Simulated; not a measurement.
# SbSBr and SbSeBr: how the bands change down the column

SbSBr and SbSeBr in single layers of one structure, both from a PBE calculation by the program. They differ in one element alone, S and Se, which stand in one column of the periodic table. Each panel has its zero at its own valence-band top.

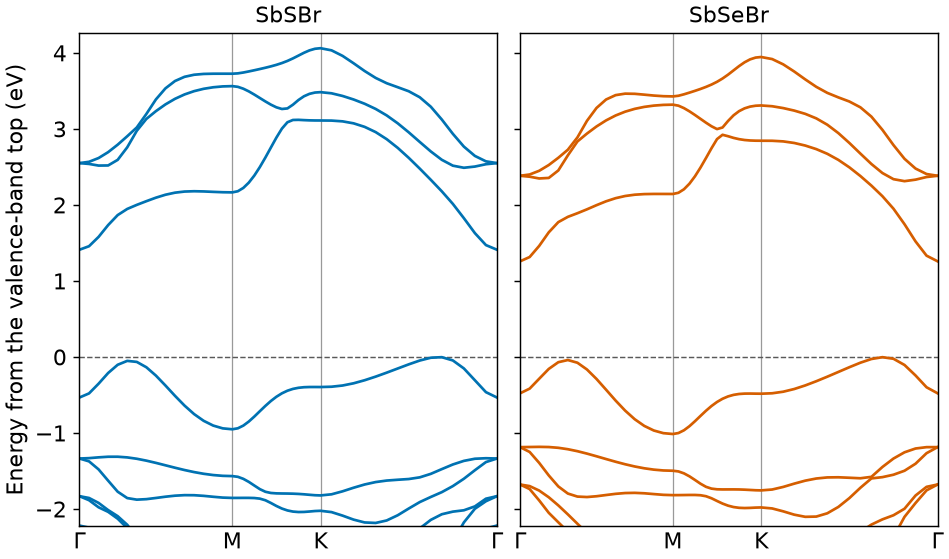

| compound | a (Å) | gap on the path (eV) | kind | valence top | conduction bottom |
| --- | --- | --- | --- | --- | --- |
| SbSBr | 3.93 | 1.41 | indirect | between Γ and K (about 31 % of the way from Γ) | Γ |
| SbSeBr | 4.01 | 1.26 | indirect | between Γ and K (about 31 % of the way from Γ) | Γ |

From SbSBr to SbSeBr the gap falls, from 1.41 to 1.26 eV. Both gaps are indirect on this path. Spin–orbit coupling is left out, which matters most for the heaviest of them.

Wall times of the underlying runs (SCF, bands and DOS, PBE-D3(BJ), 3 atoms, k-mesh 12×12×1, cutoff 420 eV), on shared hosts:

| formula | hardware | wall time |
| --- | --- | --- |
| SbSBr | 2 threads of Arm Neoverse V2 | 9.2 s |
| SbSeBr | 2 threads of Intel Xeon Platinum 8375C at 2.90GHz (Ice Lake) | 12 s |
